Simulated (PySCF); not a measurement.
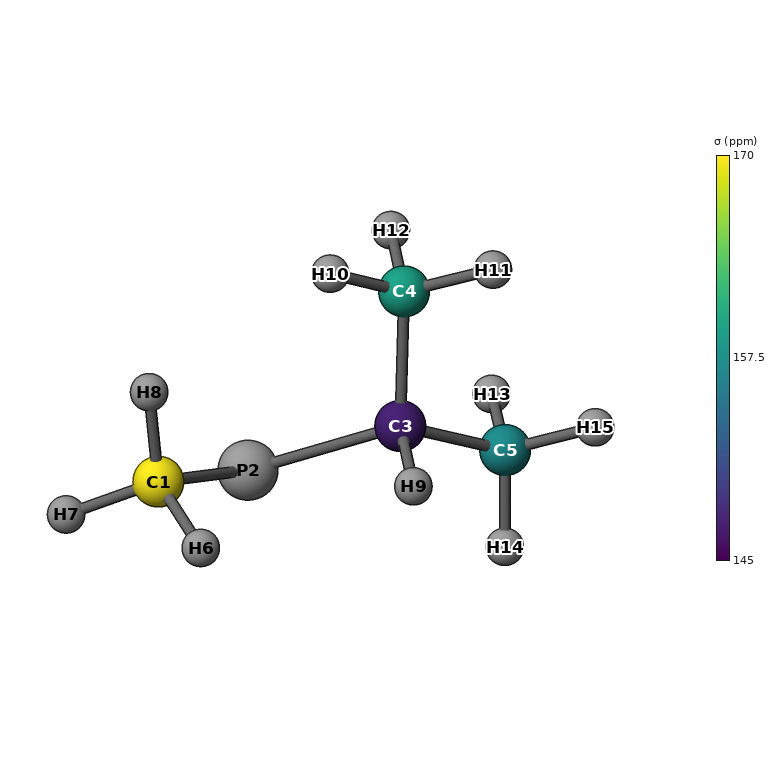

Atoms are coloured by their isotropic NMR shieldings (C only, the others grey). The species has charge −1 and is a spin singlet. The geometry was computed by an optimisation with GFN2-xTB. No frequency run is at hand to confirm it as a minimum. Level of theory: GIAO PBE0/pcSseg-1 NMR shielding, non-relativistic, gas phase (PySCF 2.14.0).

Give the isotropic NMR shieldings of the C atoms atom by atom.

```json
{"atom": "C1", "σ (ppm)": "169.7"}
{"atom": "C3", "σ (ppm)": "147.5"}
{"atom": "C4", "σ (ppm)": "159.3"}
{"atom": "C5", "σ (ppm)": "157.0"}
```

The geometry is semi-empirical. Around P such bond lengths and angles can be off by a tenth of an ångström or more and by several degrees, and values that hang on the shape move with them.

Run time: the PBE0/pcSseg-1 NMR shielding run behind this (15 atoms in its input) needed 38 s of wall time on one thread (processor not recorded).
